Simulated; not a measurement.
**C₂H₆MoO₄: density, localisation and related maps**

Input file:

```
crystal:
  periodic: [false, false, false]
  atoms:
    - {symbol: C, position_ang: [-0.290101, 0.413742, 2.678207]}
    - {symbol: O, position_ang: [0.385211, 0.298792, 1.448090]}
    - {symbol: Mo, position_ang: [0.044440, 0.851793, -0.286919]}
    - {symbol: O, position_ang: [1.414819, 1.592878, -0.920170]}
    - {symbol: O, position_ang: [-1.233969, 1.944315, -0.271955]}
    - {symbol: O, position_ang: [-0.397127, -0.603537, -1.344873]}
    - {symbol: C, position_ang: [0.248221, -1.316348, -2.373382]}
    - {symbol: H, position_ang: [-0.625970, -0.575976, 2.998642]}
    - {symbol: H, position_ang: [0.400085, 0.813495, 3.425028]}
    - {symbol: H, position_ang: [-1.155632, 1.077516, 2.595503]}
    - {symbol: H, position_ang: [-0.425513, -1.388972, -3.230529]}
    - {symbol: H, position_ang: [0.483907, -2.323784, -2.020468]}
    - {symbol: H, position_ang: [1.172030, -0.818615, -2.682275]}
basis:
  gaussian: {orbitals: def2-TZVPP}
hamiltonian: {xc: pbe0, dispersion: d4}
output: {orbitals: {seedname: orbitals}}
```

Run with:

```sh
dft run in.yaml --threads 2 --pin off --events-out ev --progress --plain --max-ram 32768MiB --backend cuda --devices 0, --max-vram 18GiB
```

Geometry: PBE0-D4/def2-TZVP; core potentials replace the inner electrons of Mo.

These are results of RKS PBE0-D4/def2-TZVPP, not measurements.

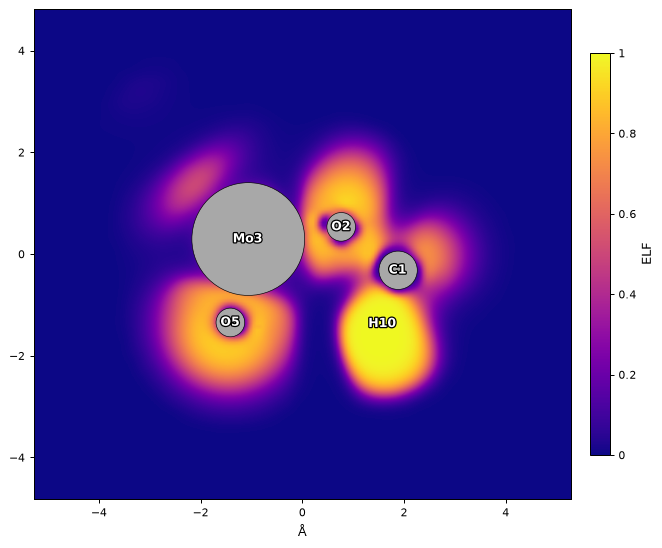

Figure 1. Electron localisation function on the plane of atoms O2, C1 and H10. Grey discs cover the atomic cores.

Q: What do the fields say about this system?

A:
- Atoms in the plane: C, O, Mo and H.
- C–O (1.41 Å): the ELF peaks at about 0.85 between the atoms: a shared but strongly polarised pair.
- Mo–O (1.68 Å): the ELF peaks at about 0.80 in the valence shell of O, 0.5 Å from its nucleus, and drops to about 0.40 between the two atoms.
- C–H (1.09 Å): the ELF climbs to about 1 towards the hydrogen, as it does in any bond to H; a covalent bond by its length.
- Mo–O (1.85 Å): the ELF peaks at about 0.80 in the valence shell of O, 0.6 Å from its nucleus, and drops to about 0.30 between the two atoms.

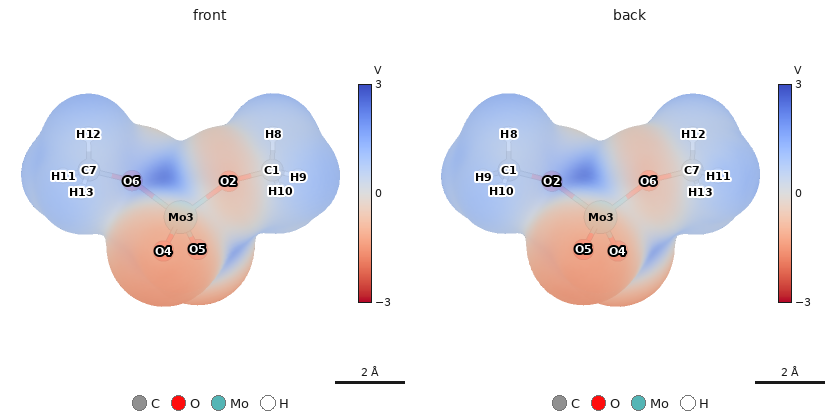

Figure 2. The electrostatic potential painted on the density surface at 0.002 e/bohr³, seen from the front and from behind; red is negative and blue positive.

Q: Where is the surface potential most negative and most positive?

A: The most negative region (about −1.4 V) lies over O4 and O5, the most positive (about +2.0 V) over Mo3.

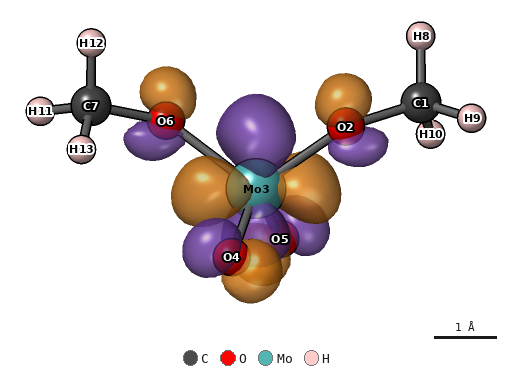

Figure 3. One frontier orbital at ±0.15 Å⁻³ᐟ² (orange and purple are the two phases), seen at a tilt.

Q: Which orbital is it: HOMO or LUMO?

A: The LUMO, at −1.74 eV. Its weight (Hirshfeld) is mainly on Mo3 (about 60 %), O4 (about 10 %), O5 (about 10 %), O2 (about 10 %) and O6 (about 10 %).

Run time: the PBE0-D4/def2-TZVPP single point behind this (13 atoms in its input) needed 9.5 s (wall time) on one NVIDIA H100 GPU, with 2 threads of AMD EPYC 7R13. The host and GPU were shared with other jobs. The program was a development build.
